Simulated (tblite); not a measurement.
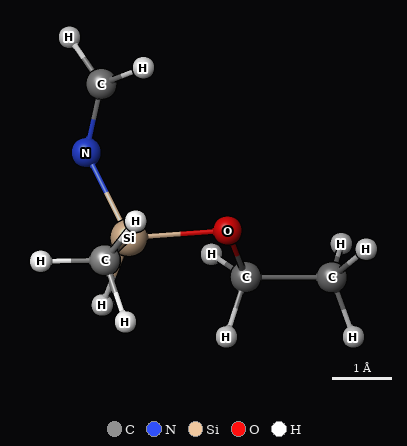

Fig. 1: The structure as given in the input (ball-and-stick view, seen at a tilt).

C4H11NOSi: geometry relaxation

- system: C4H11NOSi
- method: GFN2-xTB geometry optimisation, gas phase (tblite 0.8.0)

It belongs to a series of runs on one base structure; here: constitutional isomer.

Log:
```
step      E/eV     max force
  0    -622.58253    2.326
  1    -622.78577    0.999
  2    -622.84650    0.591
  3    -622.88088    0.543
  4    -622.92051    0.404
  5    -622.94712    0.612
  6    -622.98808    0.737
  7    -623.04257    0.555
  8    -623.07871    0.399
  9    -623.10415    0.370
 10    -623.12599    0.444
 11    -623.14319    0.429
 12    -623.15758    0.251
 13    -623.16884    0.256
 14    -623.17929    0.256
 15    -623.19125    0.312
 16    -623.20333    0.290
 17    -623.21282    0.253
 18    -623.21913    0.197
 19    -623.22408    0.189
 20    -623.22943    0.172
 21    -623.23507    0.181
 22    -623.24002    0.173
 23    -623.24379    0.188
 24    -623.24729    0.191
 25    -623.25109    0.161
 26    -623.25442    0.133
 27    -623.25710    0.115
 28    -623.25973    0.124
 29    -623.26305    0.127
 30    -623.26762    0.169
 31    -623.27324    0.214
 32    -623.27864    0.200
 33    -623.28349    0.154
 34    -623.28726    0.149
 35    -623.28965    0.132
 36    -623.29241    0.134
 37    -623.29643    0.203
 38    -623.30103    0.193
 39    -623.30477    0.172
 40    -623.30848    0.160
 41    -623.31213    0.177
 42    -623.31758    0.225
 43    -623.32335    0.217
 44    -623.32774    0.154
 45    -623.33053    0.250
 46    -623.33345    0.177
 47    -623.33631    0.166
 48    -623.34128    0.156
 49    -623.34362    0.128
 50    -623.34723    0.175
 51    -623.35175    0.222
 52    -623.35606    0.180
 53    -623.36237    0.207
 54    -623.36755    0.192
 55    -623.37220    0.124
 56    -623.37568    0.130
 57    -623.38068    0.151
 58    -623.38551    0.189
 59    -623.39006    0.195
 60    -623.39302    0.171
 61    -623.39629    0.145
 62    -623.39924    0.132
 63    -623.40234    0.126
 64    -623.40536    0.134
 65    -623.40929    0.163
 66    -623.41517    0.245
 67    -623.42436    0.329
 68    -623.43550    0.302
 69    -623.44341    0.298
 70    -623.43172    0.749
 71    -623.45495    0.320
 72    -623.45788    0.343
 73    -623.46267    0.154
 74    -623.46740    0.168
 75    -623.46971    0.156
 76    -623.47251    0.144
 77    -623.47431    0.106
 78    -623.47701    0.127
 79    -623.47932    0.121
 80    -623.48109    0.097
 81    -623.48262    0.083
 82    -623.48417    0.112
 83    -623.48593    0.099
 84    -623.48755    0.102
 85    -623.48888    0.095
 86    -623.48997    0.093
 87    -623.49120    0.089
 88    -623.49221    0.077
 89    -623.49302    0.066
 90    -623.49354    0.055
 91    -623.49410    0.049
 92    -623.49488    0.062
 93    -623.49539    0.055
 94    -623.49577    0.054
 95    -623.49597    0.045
 96    -623.49617    0.040
 97    -623.49645    0.039
 98    -623.49672    0.028
 99    -623.49689    0.030
100    -623.49700    0.025
101    -623.49711    0.021
102    -623.49724    0.022
103    -623.49742    0.030
104    -623.49764    0.034
105    -623.49792    0.033
106    -623.49821    0.042
107    -623.49847    0.042
108    -623.49868    0.036
109    -623.49891    0.038
110    -623.49924    0.049
111    -623.49971    0.054
112    -623.50027    0.049
113    -623.50081    0.056
114    -623.50123    0.046
115    -623.50152    0.038
116    -623.50173    0.031
117    -623.50185    0.022
118    -623.50191    0.015
119    -623.50195    0.015
120    -623.50199    0.017
121    -623.50205    0.018
122    -623.50213    0.021
123    -623.50223    0.025
124    -623.50237    0.024
125    -623.50252    0.033
126    -623.50268    0.032
127    -623.50280    0.021
128    -623.50288    0.022
129    -623.50295    0.022
130    -623.50302    0.022
131    -623.50312    0.023
132    -623.50327    0.031
133    -623.50347    0.038
134    -623.50373    0.040
135    -623.50402    0.039
136    -623.50431    0.037
137    -623.50456    0.033
138    -623.50478    0.038
139    -623.50497    0.044
140    -623.50514    0.032
141    -623.50527    0.048
142    -623.50538    0.032
143    -623.50547    0.026
144    -623.50557    0.029
145    -623.50564    0.019
146    -623.50569    0.014
147    -623.50572    0.013
148    -623.50574    0.012
149    -623.50577    0.012
150    -623.50580    0.014
151    -623.50585    0.015
152    -623.50592    0.019
153    -623.50602    0.022
154    -623.50615    0.023
155    -623.50630    0.025
156    -623.50642    0.022
157    -623.50652    0.018
158    -623.50661    0.020
159    -623.50668    0.016
160    -623.50673    0.012
161    -623.50676    0.014
162    -623.50679    0.015
163    -623.50684    0.019
164    -623.50693    0.029
165    -623.50710    0.042
166    -623.50741    0.069
167    -623.50790    0.069
168    -623.50849    0.107
169    -623.50916    0.069
170    -623.50965    0.076
171    -623.51026    0.116
172    -623.51062    0.033
173    -623.51085    0.031
174    -623.51096    0.026
175    -623.51111    0.028
176    -623.51127    0.030
177    -623.51147    0.041
178    -623.51179    0.051
179    -623.51227    0.052
180    -623.51279    0.073
181    -623.51305    0.171
182    -623.51398    0.095
183    -623.51488    0.053
184    -623.51579    0.042
185    -623.51723    0.140
186    -623.51857    0.127
187    -623.52005    0.111
188    -623.52127    0.268
189    -623.52279    0.200
190    -623.52386    0.204
191    -623.52751    0.138
192    -623.52964    0.188
193    -623.53236    0.220
194    -623.52924    0.424
195    -623.53595    0.149
196    -623.53710    0.094
197    -623.53856    0.215
198    -623.54008    0.076
199    -623.54095    0.060
200    -623.54205    0.071
201    -623.54248    0.043
202    -623.54270    0.070
203    -623.54291    0.056
204    -623.54316    0.033
205    -623.54333    0.041
206    -623.54348    0.026
207    -623.54363    0.035
208    -623.54376    0.039
209    -623.54391    0.036
210    -623.54404    0.028
211    -623.54416    0.032
212    -623.54427    0.025
213    -623.54439    0.028
214    -623.54452    0.024
215    -623.54463    0.018
216    -623.54474    0.020
217    -623.54486    0.022
218    -623.54499    0.027
219    -623.54511    0.023
220    -623.54521    0.023
221    -623.54528    0.020
222    -623.54535    0.026
223    -623.54545    0.026
224    -623.54557    0.026
225    -623.54572    0.027
226    -623.54585    0.026
227    -623.54599    0.030
228    -623.54612    0.039
229    -623.54624    0.022
230    -623.54632    0.024
231    -623.54638    0.015
232    -623.54641    0.014
233    -623.54646    0.013
234    -623.54649    0.008
```

Trajectory as extended XYZ (Å, eV, eV/Å), 6 of the 235 frames kept, from step=0 to step=234:
```
18
Properties=species:S:1:pos:R:3:forces:R:3 step=0 energy=-622.58253
C    -1.8342    2.2215   -0.4320   -0.0930  -0.0120  -0.3460
N    -1.5227    1.1849   -1.0682    0.1280  -0.2650   0.4140
Si   -0.9040   -0.3179   -0.3819    1.1330   1.3010  -0.1790
C    -2.0821   -1.2718    0.6431   -0.8200  -1.7540   1.2890
O     0.5005    0.0514    0.5261   -1.5530  -0.4890  -0.9190
C     1.5762   -0.3236   -0.2836    0.4740  -0.4420  -0.0280
C     2.9181   -0.0602    0.3698    0.5660   0.5090   0.8590
H    -2.1997    3.0791   -1.0266    0.1830  -0.3030   0.4740
H    -1.7776    2.3230    0.6655   -0.0660   0.1590  -0.4100
H    -0.4972   -1.2123   -1.4903   -0.2850   0.4110  -0.0190
H    -3.0361   -1.4679    0.0996    0.7320   0.3810   0.7160
H    -1.6151   -2.2933    0.8174   -0.6880   1.1340   0.0290
H    -2.2475   -0.8019    1.6441   -0.1590  -0.5400  -0.9520
H     1.4642   -1.4105   -0.4764    0.3480   0.4360  -0.1940
H     1.4743    0.2406   -1.2238    0.3670  -0.3580   0.0220
H     2.7906    0.2046    1.4635    0.0950  -0.4030  -1.2580
H     3.5905   -0.9296    0.2771   -0.3700   0.4240   0.1520
H     3.3930    0.7902   -0.1352    0.0080  -0.1900   0.3490
18
Properties=species:S:1:pos:R:3:forces:R:3 step=47 energy=-623.33631
C    -1.8532    2.2067   -0.4056    0.0210  -0.0080  -0.0250
N    -1.4561    1.2390   -1.0835    0.0460  -0.0610  -0.0120
Si   -0.9923   -0.3845   -0.6426    0.0680  -0.0640  -0.0410
C    -1.9849   -1.1611    0.7751   -0.0480  -0.0040  -0.0200
O     0.4922   -0.4217    0.0097   -0.0120   0.0050  -0.0180
C     1.7900   -0.5670   -0.4829    0.0040   0.0490   0.0580
C     2.7817    0.0019    0.5260    0.0840   0.0680   0.0470
H    -2.0995    3.1382   -0.9097    0.0240   0.0670  -0.0050
H    -1.9795    2.2082    0.6809   -0.0720   0.0030   0.0380
H    -1.1023   -1.0473   -1.9507    0.0060   0.0140   0.1650
H    -3.0355   -1.2529    0.5194    0.0060   0.0100   0.0150
H    -1.6117   -2.1472    1.0355   -0.0420   0.0160  -0.0350
H    -1.9077   -0.5417    1.6649   -0.0500  -0.0140   0.0160
H     1.9811   -1.6360   -0.6348   -0.0050  -0.0360  -0.0310
H     1.8962   -0.0542   -1.4435   -0.0080  -0.0350  -0.0670
H     2.4563   -0.2235    1.5415   -0.0120  -0.0370  -0.1300
H     3.7665   -0.4323    0.3720    0.0010   0.0450  -0.0280
H     2.8498    1.0819    0.4167   -0.0110  -0.0180   0.0700
18
Properties=species:S:1:pos:R:3:forces:R:3 step=94 energy=-623.49577
C    -1.7826    2.1403   -0.4932   -0.0130   0.0500   0.0140
N    -0.9318    1.2718   -0.7691    0.0130  -0.0380  -0.0220
Si   -0.8884   -0.4429   -0.4675   -0.0170   0.0040   0.0080
C    -2.0678   -1.0697    0.8746   -0.0050   0.0050   0.0000
O     0.5793   -0.8508    0.0772   -0.0060  -0.0130   0.0080
C     1.8319   -0.6349   -0.5150    0.0080  -0.0020  -0.0020
C     2.7726    0.0454    0.4693   -0.0280   0.0000   0.0150
H    -1.6238    3.1710   -0.8050    0.0380  -0.0170  -0.0050
H    -2.7108    1.9537    0.0565   -0.0230  -0.0020   0.0080
H    -1.1746   -0.9993   -1.7946   -0.0020  -0.0080  -0.0040
H    -3.0952   -0.8998    0.5668    0.0120   0.0010  -0.0020
H    -1.9531   -2.1304    1.0663    0.0160   0.0040  -0.0030
H    -1.9137   -0.5439    1.8124    0.0100  -0.0160   0.0030
H     2.2341   -1.6127   -0.8065   -0.0010  -0.0220  -0.0050
H     1.7235   -0.0256   -1.4165    0.0070   0.0250   0.0000
H     2.8968   -0.5735    1.3549   -0.0110   0.0130  -0.0130
H     3.7438    0.2063    0.0080   -0.0270   0.0070   0.0080
H     2.3511    1.0013    0.7698    0.0270   0.0060  -0.0060
18
Properties=species:S:1:pos:R:3:forces:R:3 step=140 energy=-623.50514
C    -1.6121    2.1623   -0.4999   -0.0030  -0.0270  -0.0010
N    -0.8824    1.2018   -0.8137   -0.0060  -0.0130   0.0210
Si   -0.9272   -0.5068   -0.4916    0.0090   0.0090  -0.0160
C    -2.0469   -1.1292    0.9026    0.0040   0.0070   0.0040
O     0.5496   -0.9607   -0.0065    0.0050  -0.0090  -0.0120
C     1.7988   -0.6256   -0.5483    0.0100   0.0060   0.0020
C     2.6390    0.1127    0.4844    0.0100   0.0100   0.0100
H    -1.3571    3.1622   -0.8462    0.0030   0.0010  -0.0030
H    -2.5185    2.0885    0.1104    0.0010   0.0070   0.0070
H    -1.2878   -1.0498   -1.8070    0.0060   0.0060   0.0090
H    -3.0861   -0.9125    0.6775    0.0020   0.0100  -0.0090
H    -1.9565   -2.2005    1.0427    0.0020  -0.0050  -0.0090
H    -1.8042   -0.6542    1.8486   -0.0050   0.0080   0.0080
H     2.2916   -1.5606   -0.8440   -0.0060   0.0160   0.0140
H     1.6718   -0.0025   -1.4381   -0.0060  -0.0060  -0.0060
H     2.7629   -0.5011    1.3726    0.0000  -0.0190   0.0030
H     3.6182    0.3482    0.0744   -0.0320  -0.0040   0.0020
H     2.1378    1.0342    0.7705    0.0050   0.0040  -0.0240
18
Properties=species:S:1:pos:R:3:forces:R:3 step=187 energy=-623.52005
C    -1.2937    2.1245   -0.2136   -0.0090   0.0560   0.0110
N    -0.7654    1.1411   -0.7672    0.0230  -0.0360  -0.0210
Si   -0.8981   -0.5812   -0.5368   -0.0030   0.0180   0.0100
C    -2.0990   -1.1737    0.8045   -0.0140  -0.0290   0.0080
O     0.5392   -1.1662   -0.0641    0.0260   0.0380  -0.0260
C     1.8199   -0.7990   -0.5013    0.0050   0.0160   0.0330
C     2.3613    0.3786    0.3006   -0.0990  -0.0330   0.0370
H    -1.0398    3.1337   -0.5398    0.0310  -0.0690  -0.0200
H    -2.0164    2.0692    0.6050   -0.0680  -0.0100   0.0270
H    -1.2572   -1.0298   -1.8883    0.0080   0.0450   0.0430
H    -3.0983   -0.8094    0.5820    0.0280   0.0030   0.0260
H    -2.1555   -2.2565    0.8645    0.0400   0.0540  -0.0200
H    -1.8169   -0.8047    1.7884   -0.0250  -0.0170  -0.0520
H     2.4588   -1.6806   -0.3664   -0.0070   0.0440  -0.0150
H     1.7996   -0.5328   -1.5635   -0.0280  -0.0630   0.0100
H     2.3840    0.1273    1.3599    0.0310   0.0180  -0.0620
H     3.3624    0.6286   -0.0372    0.0190   0.0050   0.0250
H     1.7066    1.2371    0.1617    0.0400  -0.0400  -0.0140
18
Properties=species:S:1:pos:R:3:forces:R:3 step=234 energy=-623.54649
C    -1.3922    2.1846   -0.0005   -0.0020  -0.0030  -0.0070
N    -0.6982    1.2692   -0.4849   -0.0010  -0.0010   0.0020
Si   -0.8239   -0.4666   -0.4510    0.0020   0.0000  -0.0050
C    -2.1611   -1.2043    0.6680    0.0030   0.0000  -0.0020
O     0.5405   -1.1059    0.1450    0.0010   0.0010  -0.0040
C     1.8584   -0.9519   -0.3004   -0.0010  -0.0030   0.0050
C     2.4186    0.4241    0.0274    0.0040  -0.0040  -0.0010
H    -1.1005    3.2201   -0.1660    0.0000   0.0010   0.0010
H    -2.3008    2.0369    0.5928    0.0010  -0.0010   0.0020
H    -1.0163   -0.7685   -1.8738    0.0030   0.0020   0.0040
H    -3.1383   -0.8487    0.3572   -0.0030   0.0050   0.0030
H    -2.1762   -2.2876    0.6274    0.0020  -0.0020  -0.0010
H    -2.0155   -0.9156    1.7047   -0.0020  -0.0020   0.0030
H     2.4468   -1.7302    0.1989   -0.0040  -0.0030  -0.0010
H     1.9016   -1.1222   -1.3826   -0.0010   0.0000   0.0030
H     2.3919    0.5886    1.1017   -0.0020   0.0020  -0.0060
H     3.4455    0.5007   -0.3197   -0.0010   0.0010   0.0010
H     1.8110    1.1837   -0.4559    0.0000   0.0070   0.0030
```

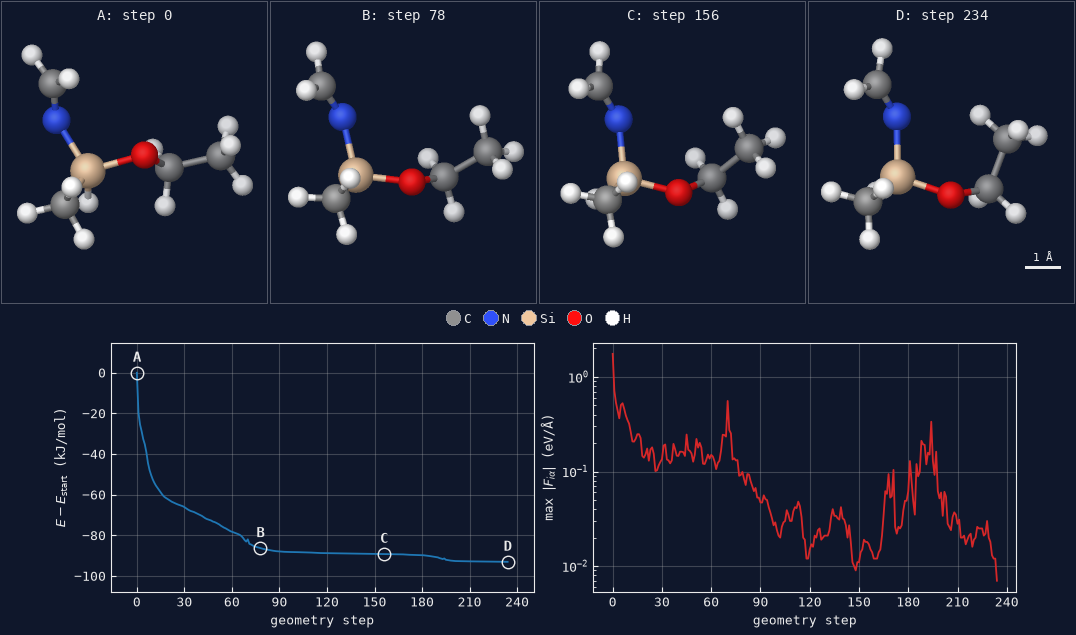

Fig. 2: Frames of the relaxation (ball-and-stick view, seen at a tilt) above the curves, on which the letters mark them (steps are counted from 0).

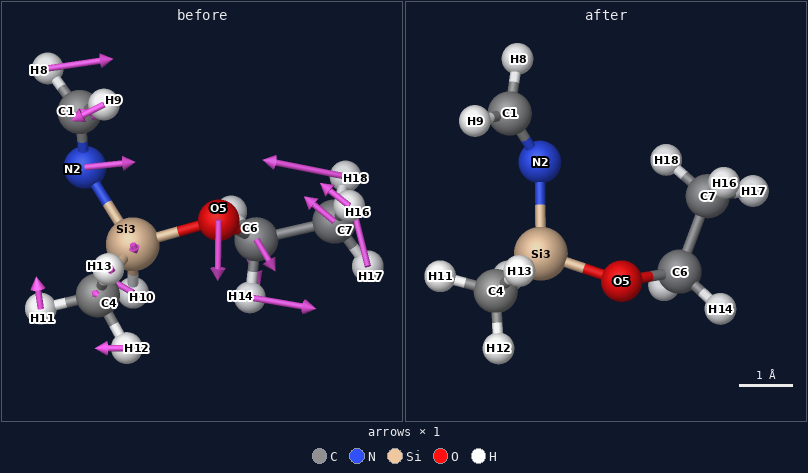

Fig. 3: Before (left) and after (right) the relaxation, at one scale (ball-and-stick view, seen at a tilt). The pink arrows give the displacements, at true length. The atom that moves furthest after the best rigid fit is H18 (1.64 Å). By element the largest moves are H 1.64 Å, O 1.18 Å, N 0.97 Å, C 0.75 Å, Si 0.23 Å. Among the contacts that change: Si3–O5 1.713 → 1.620 Å, Si3–C4 1.830 → 1.893 Å, C4–H12 1.137 → 1.084 Å, C7–H16 1.132 → 1.087 Å. Among the angles that change: Si3–O5–C6 105.4° → 129.2°, N2–Si3–H10 108.6° → 101.3°, C4–Si3–H10 106.3° → 113.6°. Over 234 geometry steps the energy falls by 93.0 kJ/mol. The largest force component goes from 1.8 to 0.007 eV/Å. (Atoms are counted from 1 in the order of the input.)

The run was set up as follows.

Input:
```
{"job": {"kind": "relax", "xc": "GFN2-xTB", "basis": "xTB"}, "charge": 0, "multiplicity": 1}
C     -1.834200     2.221500    -0.432000
N     -1.522700     1.184900    -1.068200
Si    -0.904000    -0.317900    -0.381900
C     -2.082100    -1.271800     0.643100
O      0.500500     0.051400     0.526100
C      1.576200    -0.323600    -0.283600
C      2.918100    -0.060200     0.369800
H     -2.199700     3.079100    -1.026600
H     -1.777600     2.323000     0.665500
H     -0.497200    -1.212300    -1.490300
H     -3.036100    -1.467900     0.099600
H     -1.615100    -2.293300     0.817400
H     -2.247500    -0.801900     1.644100
H      1.464200    -1.410500    -0.476400
H      1.474300     0.240600    -1.223800
H      2.790600     0.204600     1.463500
H      3.590500    -0.929600     0.277100
H      3.393000     0.790200    -0.135200
```

The first line tells a small driver script what to run in tblite; the rest is the geometry in Å.

Run as:
```bash
OMP_NUM_THREADS=1 python <driver script> task.json out
```

Key numbers:

| quantity | value |
| --- | --- |
| outcome | converged |
| total energy | −623.5465 eV |
| hardware | 1 CPU thread, shared host |
| wall time | 2.7 s |
| peak memory | 0.18 GiB |

Hardware used: one thread of Arm Neoverse N1. The machine was shared with other jobs.
